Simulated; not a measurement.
Geometry relaxation, with input and output: C₂H₈AlF (part 1 of 2)

C₂H₈AlF, computed with RKS PBE0/6-31G*.

The input holds or restrains some coordinates. It belongs to a series of runs on one base structure; here: pulled along the bonds that form and break, towards end A. Figures and captions count atoms from 1; the log counts them from 0 in places.

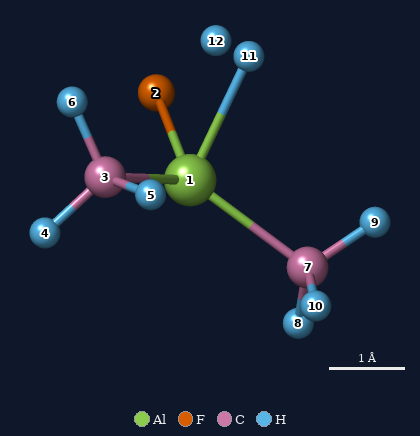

Fig. 1: The structure as given in the input (ball-and-stick view, seen at an oblique angle; atoms are numbered from 1 in the order of the input). Sticks mark near contacts.

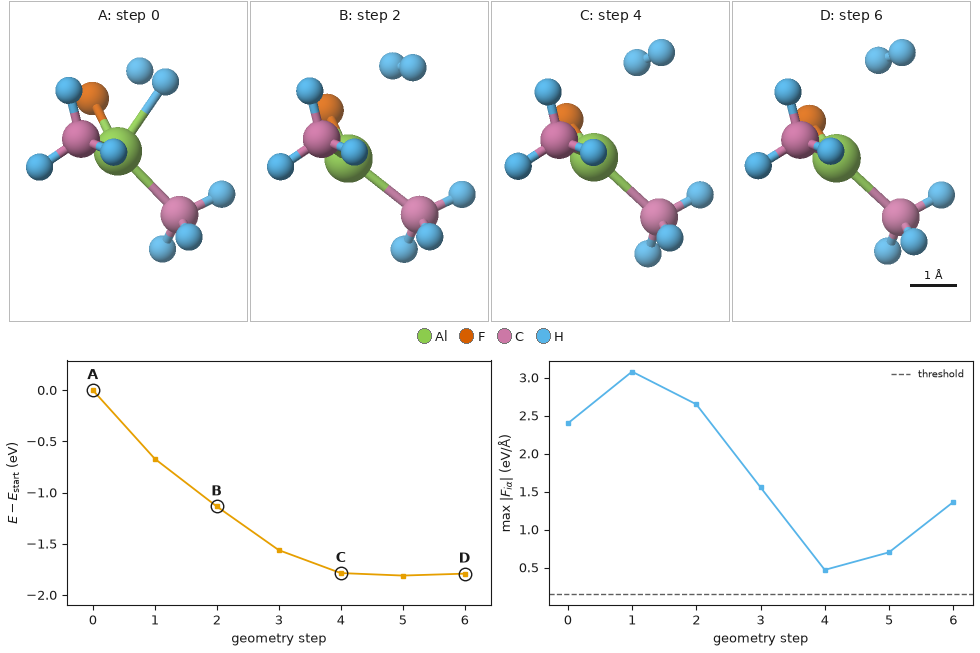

Fig. 2: Frames of the restrained relaxation (ball-and-stick view, seen at an oblique angle) above the curves, on which the letters mark them (the first geometry is step 0 here and step 1 in the log).

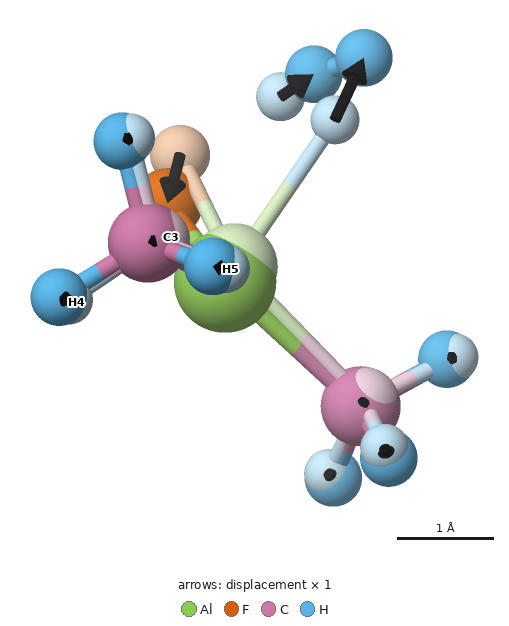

Fig. 3: Start (faint) and end (solid) with the displacements as black arrows, at true length (ball-and-stick view, seen at an oblique angle). The two geometries are laid on each other by the best rigid fit. The largest move after the best rigid fit is that of H11, 0.76 Å. Largest moves by element: H 0.76 Å, F 0.59 Å, Al 0.18 Å, C 0.09 Å. Distances before and after: Al1–H11 1.860 → 2.763 Å, Al1–F2 2.040 → 1.682 Å, H11–H12 1.047 → 0.709 Å, Al1–C3 1.970 → 1.953 Å. New bonds form: H11–H12 (1.05 → 0.71 Å). Among the angles that change: C3–Al1–C7 120.0° → 126.2°, F2–Al1–C7 120.0° → 116.4°, Al1–C7–H8 109.5° → 112.5°. Over 6 geometry steps the energy falls by 1.791 eV. The largest force component goes from 2.4 to 1.4 eV/Å. (Atoms are counted from 1 in the order of the input.)

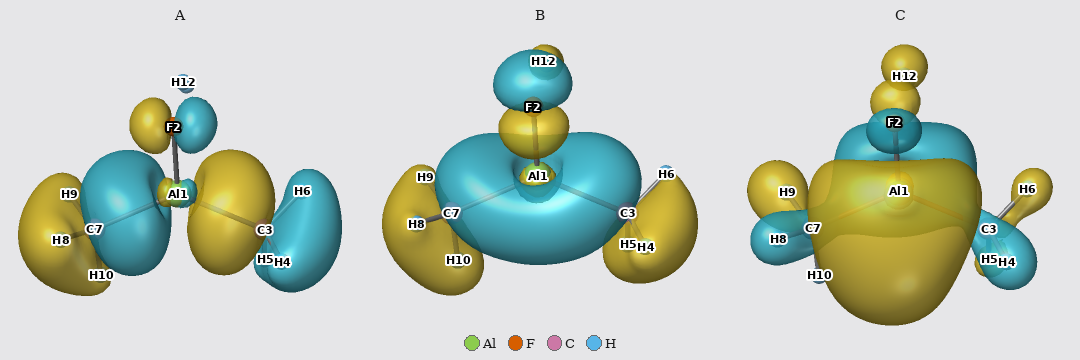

Fig. 4: Three frontier orbitals at ±0.08 Å⁻³ᐟ² (yellow and cyan are the two phases). B is the HOMO−1 (−9.42 eV). Its weight (Hirshfeld) is mainly on Al1 (25 %), C3 (25 %), C7 (20 %) and F2 (15 %). A is the HOMO (−7.73 eV). By Hirshfeld shares it lies mainly on C7 (30 %), C3 (30 %) and Al1 (20 %). C is the LUMO (−0.02 eV). It lies mainly on Al1 (65 %). The HOMO–LUMO gap is 7.71 eV between the orbital energies.

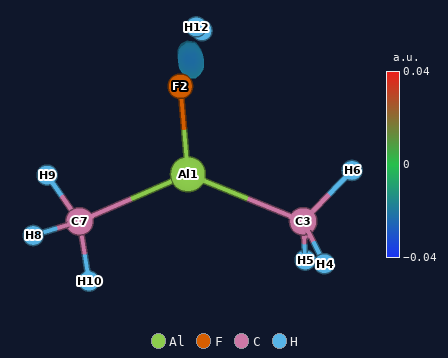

Fig. 5: Non-covalent interaction (NCI) plot: the surface where the reduced density gradient is 0.4, for densities under 0.05 a.u., coloured by sign(λ₂)ρ; seen face on.

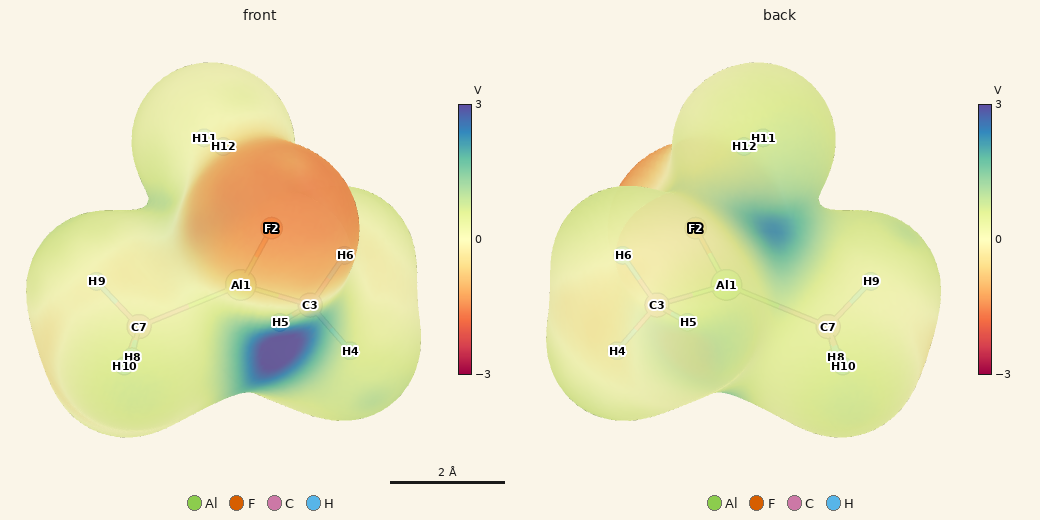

Fig. 6: The molecular electrostatic potential painted on the density surface at 0.002 e/bohr³, seen at a tilt and from behind; the colour scale runs from red (negative) to blue (positive). A positive charge is drawn to the negative regions and a negative charge to the positive ones.

These pictures come from the run below.

Input file
```yaml
crystal:
  periodic: [false, false, false]
  atoms:
    - { symbol: Al, position_ang: [0.0, 0.0, 0.0] }
    - { symbol: F, position_ang: [0.0, 0.0, 2.04] }
    - { symbol: C, position_ang: [1.706, 0.0, -0.985] }
    - { symbol: H, position_ang: [2.0356, -1.0462, -1.1552] }
    - { symbol: H, position_ang: [1.5695, 0.508, -1.9624] }
    - { symbol: H, position_ang: [2.4756, 0.5381, -0.3932] }
    - { symbol: C, position_ang: [-1.706, 0.0, -0.985] }
    - { symbol: H, position_ang: [-2.2662, -0.9305, -0.7558] }
    - { symbol: H, position_ang: [-2.3102, 0.8797, -0.6796] }
    - { symbol: H, position_ang: [-1.5043, 0.0508, -2.0753] }
    - { symbol: H, position_ang: [0.0834, 1.7631, 0.5865] }
    - { symbol: H, position_ang: [0.0624, 1.3199, 1.5347] }
basis:
  gaussian: { orbitals: "6-31G*" }
hamiltonian:
  xc: pbe0
relax:
  f_tol: 0.15
  max_steps: 25
  restrain:
    - { distance: [0, 10], at: 2.76, k: 30.0 }
    - { distance: [11, 1], at: 2.12, k: 30.0 }
    - { distance: [0, 1], at: 1.69, k: 30.0 }
    - { distance: [11, 10], at: 0.66, k: 30.0 }
output:
  orbitals: {}
```

Launch command:
```bash
dft run input.yaml --threads 1 --pin off --max-ram 2048MiB --backend cpu --events-out ev --progress --plain --runs-dir out
```

Output
```
The last accepted step is kept in [file] (removed where the run ends without a failure and the disk answers)
Engine: dft, aarch64-unknown-linux-gnu
Functional definition: PBE0
  parameter a = 0.25
  parameter kappa = 0.804
  parameter beta = 0.06672455060314922
  exchange = (1 - a)*pbe_x(kappa = kappa, mu = beta*pi^2/3) + a*exact_x
  correlation = pbe_c(beta = beta)
911 factors; integrals over basis functions are off by at most 5.2e-4 eV
mean field evaluation 1: about -11500.7578 eV, gradient 6.2e1 eV
mean field evaluation 2: about -11496.2275 eV, gradient 7.7e1 eV
mean field evaluation 4: about -11509.0669 eV, gradient 2.4e0 eV
mean field evaluation 8: about -11509.0881 eV, gradient 3.8e-2 eV
mean field -11509.08810809 eV, -422.9511868321 hartree, gradient 2.2e-5 eV, S^2 0.000000; 0 other end points of the search recorded, 0 dependent functions left out
the calculation of the forces begins
reference -11509.08814003 eV, -422.9511880060 hartree; 21, 21 occupied and 59, 59 virtual orbitals, 911 factors
relax step   1: F+E_penalty+E_count = -11509.08810809 eV  Δ(F+E_penalty+E_count) = +0.000e0 eV  max|allowed force component| = 2.397e0 eV/Å  E_restraint = 23.69547985 eV  max|allowed force component, restraints' pulls added| = 2.484e1 eV/Å  Δτ_max = 0.0000 Å  (24 SCF iters, accepted)
  distance Al 0 - H 10 = 1.8600 Å
  distance H 11 - F 1 = 1.4147 Å
  distance Al 0 - F 1 = 2.0400 Å
  distance H 11 - H 10 = 1.0469 Å
these checks for a lower state are left out or cut short: starts, cluster_reference, orbital_swaps, neighbouring_geometries, increment
911 factors; integrals over basis functions are off by at most 5.0e-4 eV
mean field evaluation 16: about -11509.2347 eV, gradient 9.7e0 eV
mean field -11509.75803462 eV, -422.9758061782 hartree, gradient 5.1e-5 eV, S^2 0.000000; 0 other end points of the search recorded, 0 dependent functions left out
the calculation of the forces begins
reference -11509.75806688 eV, -422.9758073638 hartree; 21, 21 occupied and 59, 59 virtual orbitals, 911 factors
relax step   2: F+E_penalty+E_count = -11509.75803462 eV  Δ(F+E_penalty+E_count) = -6.699e-1 eV  max|allowed force component| = 3.079e0 eV/Å  E_restraint = 9.88687848 eV  max|allowed force component, restraints' pulls added| = 1.731e1 eV/Å  Δτ_max = 0.1949 Å  (29 SCF iters, accepted)
  distance Al 0 - H 10 = 2.1756 Å
  distance H 11 - F 1 = 1.6587 Å
  distance Al 0 - F 1 = 1.9536 Å
  distance H 11 - H 10 = 0.8480 Å
these checks for a lower state are left out or cut short: starts, cluster_reference, orbital_swaps, neighbouring_geometries, increment
911 factors; integrals over basis functions are off by at most 7.9e-4 eV
mean field -11510.22348986 eV, -422.9929113426 hartree, gradient 1.1e-5 eV, S^2 0.000000; 0 other end points of the search recorded, 0 dependent functions left out
the calculation of the forces begins
reference -11510.22352156 eV, -422.9929125075 hartree; 21, 21 occupied and 59, 59 virtual orbitals, 911 factors
relax step   3: F+E_penalty+E_count = -11510.22348986 eV  Δ(F+E_penalty+E_count) = -4.655e-1 eV  max|allowed force component| = 2.649e0 eV/Å  E_restraint = 1.96014295 eV  max|allowed force component, restraints' pulls added| = 9.154e0 eV/Å  Δτ_max = 0.1946 Å  (28 SCF iters, accepted)
  distance Al 0 - H 10 = 2.4600 Å
  distance H 11 - F 1 = 1.9662 Å
  distance Al 0 - F 1 = 1.8130 Å
  distance H 11 - H 10 = 0.7037 Å
these checks for a lower state are left out or cut short: starts, cluster_reference, orbital_swaps, neighbouring_geometries, increment
911 factors; integrals over basis functions are off by at most 8.4e-4 eV
mean field evaluation 32: about -11510.6498 eV, gradient 3.0e-4 eV
mean field -11510.64980651 eV, -423.0085781905 hartree, gradient 2.0e-5 eV, S^2 0.000000; 0 other end points of the search recorded, 0 dependent functions left out
the calculation of the forces begins
reference -11510.64983770 eV, -423.0085793369 hartree; 21, 21 occupied and 59, 59 virtual orbitals, 911 factors
relax step   4: F+E_penalty+E_count = -11510.64980651 eV  Δ(F+E_penalty+E_count) = -4.263e-1 eV  max|allowed force component| = 1.556e0 eV/Å  E_restraint = 0.10753680 eV  max|allowed force component, restraints' pulls added| = 2.582e0 eV/Å  Δτ_max = 0.1943 Å  (26 SCF iters, accepted)
  distance Al 0 - H 10 = 2.6873 Å
  distance H 11 - F 1 = 2.1316 Å
  distance Al 0 - F 1 = 1.6886 Å
  distance H 11 - H 10 = 0.7019 Å
these checks for a lower state are left out or cut short: starts, cluster_reference, orbital_swaps, neighbouring_geometries, increment
911 factors; integrals over basis functions are off by at most 7.6e-4 eV
mean field -11510.87382413 eV, -423.0168106863 hartree, gradient 8.4e-5 eV, S^2 0.000000; 0 other end points of the search recorded, 0 dependent functions left out
the calculation of the forces begins
reference -11510.87385565 eV, -423.0168118448 hartree; 21, 21 occupied and 59, 59 virtual orbitals, 911 factors
```

Cost: the PBE0/6-31G* relaxation behind this (12 atoms in its input) took 28 s of wall time on one thread of Arm Neoverse V1, with a peak memory of 0.16 GiB. The host was shared, so the time is rough. The program was a development build.
